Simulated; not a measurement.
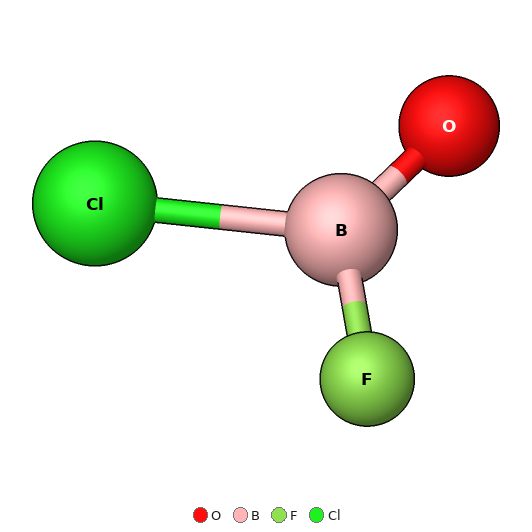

State: charge −1, singlet. Computed geometry: PBE0-D4/def2-TZVPD optimisation. No frequency run is at hand to confirm it as a minimum. Properties computed with RKS PBE0-D4/def2-TZVPPD.

### Give the HOMO energy (Kohn–Sham orbital) at this level.

−2.12 eV.

Run time: the PBE0-D4/def2-TZVPPD run behind this (4 atoms in its input) needed 0.7 s of wall time on 2 threads of AMD EPYC 9R45. The host was shared, so the time is rough. The program was a development build.
